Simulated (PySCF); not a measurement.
**Single-point calculation of C4H6F8O3Ru (part 3 of 3)**

The same run, continued: C4H6F8O3Ru, SMILES [OH2]->[Ru]12(<-[OH2])(<-[OH2])(<-[C](F)(F)=[C]->1(F)F)<-[C](F)(F)=[C]->2(F)F; NEVPT2/STO-6G, RHF, sfX2C (PySCF 2.14.0). The geometry comes from this level: GFN2-xTB.

Geometry of the input (Å):
```
Ru -0.0079  0.0804  -0.0322
O  0.1989  -1.9518  -0.9985
H  -0.5230  -2.5424  -0.7347
H  1.0250  -2.3850  -0.7353
O  -0.2124  2.1047  0.8439
H  -1.0485  2.5356  0.6162
H  0.5147  2.6968  0.6046
O  -0.0875  1.0663  -2.2199
H  -0.8221  0.6392  -2.6746
H  0.7233  0.7917  -2.6628
C  1.5213  -0.3360  1.1922
F  1.7849  -1.6612  1.3636
F  1.6184  0.3019  2.3689
C  1.9699  0.2867  -0.0214
F  2.7295  -0.4651  -0.8823
F  2.5199  1.5371  0.0573
C  -1.4432  -0.6279  1.1716
F  -1.6784  -0.0224  2.3462
F  -1.4466  -1.9791  1.3413
C  -1.9882  -0.1021  -0.0485
F  -2.7716  1.0177  0.0230
F  -2.5764  -0.9851  -0.9185
```

Log, continued
```
16 C 2s          0.05637
16 C 2px         0.06695
16 C 2py         0.03008
16 C 2pz        -0.04759
17 F 1s         -0.00005
17 F 2s          0.00806
17 F 2px        -0.00567
17 F 2py        -0.00886
17 F 2pz        -0.00184
18 F 1s         -0.00005
18 F 2s          0.00797
18 F 2px        -0.00622
18 F 2py         0.00389
18 F 2pz         0.00594
19 C 1s          0.00021
19 C 2s          0.12933
19 C 2px         0.14592
19 C 2py         0.04680
19 C 2pz        -0.07191
20 F 1s          0.00012
20 F 2s         -0.00262
20 F 2px        -0.03619
20 F 2py         0.00363
20 F 2pz         0.01514
21 F 1s          0.00013
21 F 2s         -0.00302
21 F 2px        -0.03456
21 F 2py        -0.01958
21 F 2pz         0.00389
<CAS-nat-orb|mo-hf>  83     82      -0.56951943
<CAS-nat-orb|mo-hf>  83     85       0.49674519
<CAS-nat-orb|mo-hf>  84     83       0.53309423
<CAS-nat-orb|mo-hf>  84     84       0.74683610
<CAS-nat-orb|mo-hf>  85     83       0.71374977
<CAS-nat-orb|mo-hf>  85     84      -0.54315056
<CAS-nat-orb|mo-hf>  86     89      -0.97553702
<CAS-nat-orb|mo-hf>  87     86       0.69166047
<CAS-nat-orb|mo-hf>  87     87      -0.46095134
<CAS-nat-orb|mo-hf>  88     87       0.46564477
<CAS-nat-orb|mo-hf>  88     90       0.43833203
Sr    (-1)',   E = -0.00363186656302
Si    (+1)',   E = -0.00501424923015
Sijrs (0)  ,   E = -0.36576511241884
Sijr  (+1) ,   E = -0.04755372748282
Srsi  (-1) ,   E = -0.01882971048562
Srs   (-2) ,   E = -0.00230847767518
Sij   (+2) ,   E = -0.01224322063782
Sir   (0)' ,   E = -0.04344840400210
Nevpt2 Energy = -0.498794768495563
Final energy -5662.176629340949
**** SCF Summaries ****
Total Energy =                       -5661.600540698034820
Nuclear Repulsion Energy =            2402.393717016524533
One-electron Energy =               -12625.760748658765806
Two-electron Energy =                 4561.766490944206453
Two-electron Coulomb Energy =         4822.695350319397221
DFT Exchange-Correlation Energy =     -260.928859375190768
HOMO-LUMO gap [eV] =                     2.764225608378059
**** MO energy ****
MO #1   energy= -810.423972359314  occ= 2
MO #2   energy= -120.596251370014  occ= 2
MO #3   energy= -108.026888023762  occ= 2
MO #4   energy= -108.026693806546  occ= 2
MO #5   energy= -108.023951890686  occ= 2
MO #6   energy= -26.2647602976214  occ= 2
MO #7   energy= -26.2646991529781  occ= 2
MO #8   energy= -26.2626057869682  occ= 2
MO #9   energy= -26.2624893132285  occ= 2
MO #10  energy= -26.2622308412469  occ= 2
MO #11  energy= -26.2621760086761  occ= 2
MO #12  energy= -26.2597873105173  occ= 2
MO #13  energy= -26.259685161301   occ= 2
MO #14  energy= -22.2114430186347  occ= 2
MO #15  energy= -20.6730493922594  occ= 2
MO #16  energy= -20.6722638755381  occ= 2
MO #17  energy= -20.6722300173663  occ= 2
MO #18  energy= -18.2882317623853  occ= 2
MO #19  energy= -18.2874549528219  occ= 2
MO #20  energy= -18.2772409343175  occ= 2
MO #21  energy= -11.2342428206512  occ= 2
MO #22  energy= -11.2341046612284  occ= 2
MO #23  energy= -11.2179900492663  occ= 2
MO #24  energy= -11.2178540674807  occ= 2
MO #25  energy= -10.9557750577573  occ= 2
MO #26  energy= -10.955232712903   occ= 2
MO #27  energy= -10.9507867380553  occ= 2
MO #28  energy= -10.9474524323348  occ= 2
MO #29  energy= -10.9319350211625  occ= 2
MO #30  energy= -3.31092844297546  occ= 2
MO #31  energy= -2.17600911352314  occ= 2
MO #32  energy= -2.1609091358409   occ= 2
MO #33  energy= -2.1550480938759   occ= 2
MO #34  energy= -1.52530409640478  occ= 2
MO #35  energy= -1.52376032958899  occ= 2
MO #36  energy= -1.50828633157771  occ= 2
MO #37  energy= -1.50772429791934  occ= 2
MO #38  energy= -1.46399500322534  occ= 2
MO #39  energy= -1.46346740777686  occ= 2
MO #40  energy= -1.454592144068    occ= 2
MO #41  energy= -1.45412776351116  occ= 2
MO #42  energy= -1.38732891549473  occ= 2
MO #43  energy= -1.38059283499113  occ= 2
MO #44  energy= -1.37740858698061  occ= 2
MO #45  energy= -0.932124972908683 occ= 2
MO #46  energy= -0.911390136935222 occ= 2
MO #47  energy= -0.731144176748915 occ= 2
MO #48  energy= -0.724514818824012 occ= 2
MO #49  energy= -0.723437843499352 occ= 2
MO #50  energy= -0.694355893529109 occ= 2
MO #51  energy= -0.690207706709352 occ= 2
MO #52  energy= -0.624149340956416 occ= 2
MO #53  energy= -0.615127046779416 occ= 2
MO #54  energy= -0.613121180359104 occ= 2
MO #55  energy= -0.6020825281686   occ= 2
MO #56  energy= -0.597043546607605 occ= 2
MO #57  energy= -0.588052622682971 occ= 2
MO #58  energy= -0.582123783064529 occ= 2
MO #59  energy= -0.576360593025099 occ= 2
MO #60  energy= -0.57507464799727  occ= 2
MO #61  energy= -0.543537567098796 occ= 2
MO #62  energy= -0.534679691209657 occ= 2
MO #63  energy= -0.528330893349379 occ= 2
MO #64  energy= -0.524362945612223 occ= 2
MO #65  energy= -0.517928254127529 occ= 2
MO #66  energy= -0.512231598336584 occ= 2
MO #67  energy= -0.507163752358385 occ= 2
MO #68  energy= -0.482063912327765 occ= 2
MO #69  energy= -0.481579342465123 occ= 2
MO #70  energy= -0.466055664703266 occ= 2
MO #71  energy= -0.464904770960005 occ= 2
MO #72  energy= -0.45635548520381  occ= 2
MO #73  energy= -0.454602867672823 occ= 2
MO #74  energy= -0.433610438455462 occ= 2
MO #75  energy= -0.431634112808339 occ= 2
MO #76  energy= -0.428151219971548 occ= 2
MO #77  energy= -0.42740558650141  occ= 2
MO #78  energy= -0.417445050217533 occ= 2
MO #79  energy= -0.408513749068291 occ= 2
MO #80  energy= -0.279741437643517 occ= 2
MO #81  energy= -0.278423262175004 occ= 2
MO #82  energy= -0.274292268847391 occ= 2
MO #83  energy= -0.262530376016601 occ= 2
MO #84  energy= -0.225338839722892 occ= 2
MO #85  energy= -0.219728124748073 occ= 2
MO #86  energy= 0.266133466880717  occ= 0
MO #87  energy= 0.319845811617429  occ= 0
MO #88  energy= 0.367619114139144  occ= 0
MO #89  energy= 0.369080581012502  occ= 0
MO #90  energy= 0.469659827391947  occ= 0
MO #91  energy= 0.506940393465806  occ= 0
MO #92  energy= 0.532077322942893  occ= 0
MO #93  energy= 0.536059041282484  occ= 0
MO #94  energy= 0.622401290667404  occ= 0
MO #95  energy= 0.62250497805866   occ= 0
MO #96  energy= 0.62951503568237   occ= 0
MO #97  energy= 0.630245280957717  occ= 0
MO #98  energy= 0.635728462029778  occ= 0
MO #99  energy= 0.640158141382432  occ= 0
MO #100 energy= 0.664961351865096  occ= 0
MO #101 energy= 0.668053369190912  occ= 0
MO #102 energy= 0.706923623831881  occ= 0
MO #103 energy= 0.739184377545385  occ= 0
MO #104 energy= 0.746796386455744  occ= 0
MO #105 energy= 0.806766291204282  occ= 0
MO #106 energy= 0.807687371816541  occ= 0
MO #107 energy= 0.84803407091285   occ= 0
MO #108 energy= 0.852299020701826  occ= 0
 ** Mulliken pop on meta-lowdin orthogonal AOs  **
 ** Mulliken pop  **
pop of  0 Ru 1s           2.00000
pop of  0 Ru 2s           2.00000
pop of  0 Ru 3s           2.00000
pop of  0 Ru 4s           1.99997
pop of  0 Ru 5s           0.55019
pop of  0 Ru 2px          2.00000
pop of  0 Ru 2py          2.00000
pop of  0 Ru 2pz          2.00000
pop of  0 Ru 3px          1.99999
pop of  0 Ru 3py          1.99999
pop of  0 Ru 3pz          2.00000
pop of  0 Ru 4px          1.99972
pop of  0 Ru 4py          1.99966
pop of  0 Ru 4pz          1.99937
pop of  0 Ru 5px          0.06573
pop of  0 Ru 5py          0.08272
pop of  0 Ru 5pz          0.09398
pop of  0 Ru 3dxy         1.99992
pop of  0 Ru 3dyz         1.99994
pop of  0 Ru 3dz^2        1.99990
pop of  0 Ru 3dxz         1.99981
pop of  0 Ru 3dx2-y2      1.99978
pop of  0 Ru 4dxy         1.74168
pop of  0 Ru 4dyz         1.04523
pop of  0 Ru 4dz^2        1.25149
pop of  0 Ru 4dxz         1.22635
pop of  0 Ru 4dx2-y2      0.74371
pop of  1 O 1s            1.99996
pop of  1 O 2s            1.64927
pop of  1 O 2px           1.19131
pop of  1 O 2py           1.55928
pop of  1 O 2pz           1.89136
pop of  2 H 1s            0.78158
pop of  3 H 1s            0.78173
pop of  4 O 1s            1.99996
pop of  4 O 2s            1.64350
pop of  4 O 2px           1.17999
pop of  4 O 2py           1.54888
pop of  4 O 2pz           1.90698
pop of  5 H 1s            0.78405
pop of  6 H 1s            0.78433
pop of  7 O 1s            1.99996
pop of  7 O 2s            1.65830
pop of  7 O 2px           1.17148
pop of  7 O 2py           1.80898
pop of  7 O 2pz           1.63857
pop of  8 H 1s            0.79619
pop of  9 H 1s            0.79621
pop of  10 C 1s           1.99995
pop of  10 C 2s           1.12306
pop of  10 C 2px          1.28768
pop of  10 C 2py          0.78698
pop of  10 C 2pz          0.86485
pop of  11 F 1s           1.99999
pop of  11 F 2s           1.88465
pop of  11 F 2px          1.94342
pop of  11 F 2py          1.37848
pop of  11 F 2pz          1.94338
pop of  12 F 1s           1.99999
pop of  12 F 2s           1.87873
pop of  12 F 2px          1.95820
pop of  12 F 2py          1.82019
pop of  12 F 2pz          1.47058
pop of  13 C 1s           1.99995
pop of  13 C 2s           1.15727
pop of  13 C 2px          1.17602
pop of  13 C 2py          0.79701
pop of  13 C 2pz          1.03319
pop of  14 F 1s           1.99999
pop of  14 F 2s           1.88829
pop of  14 F 2px          1.76577
pop of  14 F 2py          1.77935
pop of  14 F 2pz          1.72388
pop of  15 F 1s           1.99999
pop of  15 F 2s           1.88644
pop of  15 F 2px          1.85445
pop of  15 F 2py          1.44753
pop of  15 F 2pz          1.96492
pop of  16 C 1s           1.99995
pop of  16 C 2s           1.12324
pop of  16 C 2px          1.28508
pop of  16 C 2py          0.79003
pop of  16 C 2pz          0.86460
pop of  17 F 1s           1.99999
pop of  17 F 2s           1.87881
pop of  17 F 2px          1.94377
pop of  17 F 2py          1.83274
pop of  17 F 2pz          1.47266
pop of  18 F 1s           1.99999
pop of  18 F 2s           1.88459
pop of  18 F 2px          1.96613
pop of  18 F 2py          1.35550
pop of  18 F 2pz          1.94363
pop of  19 C 1s           1.99995
pop of  19 C 2s           1.15742
pop of  19 C 2px          1.14268
pop of  19 C 2py          0.83626
pop of  19 C 2pz          1.02725
pop of  20 F 1s           1.99999
pop of  20 F 2s           1.88649
pop of  20 F 2px          1.74972
pop of  20 F 2py          1.55233
pop of  20 F 2pz          1.96506
pop of  21 F 1s           1.99999
pop of  21 F 2s           1.88824
pop of  21 F 2px          1.84080
pop of  21 F 2py          1.70974
pop of  21 F 2pz          1.71827
 ** Mulliken atomic charges  **
charge of    0Ru =      1.20089
charge of    1O =     -0.29118
charge of    2H =      0.21842
charge of    3H =      0.21827
charge of    4O =     -0.27931
charge of    5H =      0.21595
charge of    6H =      0.21567
charge of    7O =     -0.27729
charge of    8H =      0.20381
charge of    9H =      0.20379
charge of   10C =     -0.06252
charge of   11F =     -0.14991
charge of   12F =     -0.12769
charge of   13C =     -0.16344
charge of   14F =     -0.15727
charge of   15F =     -0.15332
charge of   16C =     -0.06290
charge of   17F =     -0.12796
charge of   18F =     -0.14983
charge of   19C =     -0.16356
charge of   20F =     -0.15359
charge of   21F =     -0.15704
Dipole moment(X, Y, Z, Debye): -0.10317,  1.52254, -6.69243
```

Figures and captions count atoms from 1; PySCF's output counts them from 0.

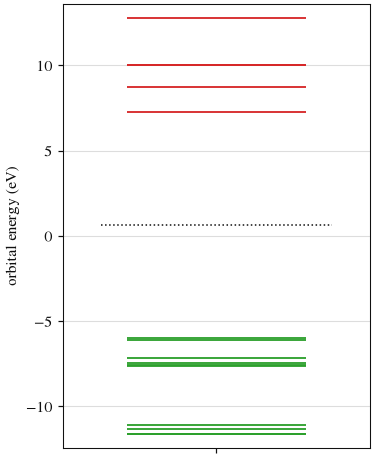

Figure 1. Orbital energies near the frontier (SCF reference); the dotted line parts filled from empty levels, and levels within 0.02 eV of each other stand side by side. Highest filled −5.98 eV, lowest empty 7.24 eV, 13.22 eV apart.

Results in brief

```tsv
quantity	value
outcome	converged
total energy	−5662.176629 hartree
SCF energy	−5661.600541 hartree
correlation energy	−0.576089 hartree
basis functions	108
HOMO of the SCF reference	−5.98 eV
LUMO of the SCF reference	7.24 eV
wall time	73 s (CPU time 13 min)
peak memory	0.7 GiB
```

Remarks

Settings noted for this run: tied set to false; solver set to newton (from DIIS).

Hardware: 8 threads of AMD EPYC 7R43 (Zen 3). The host was shared with other jobs.
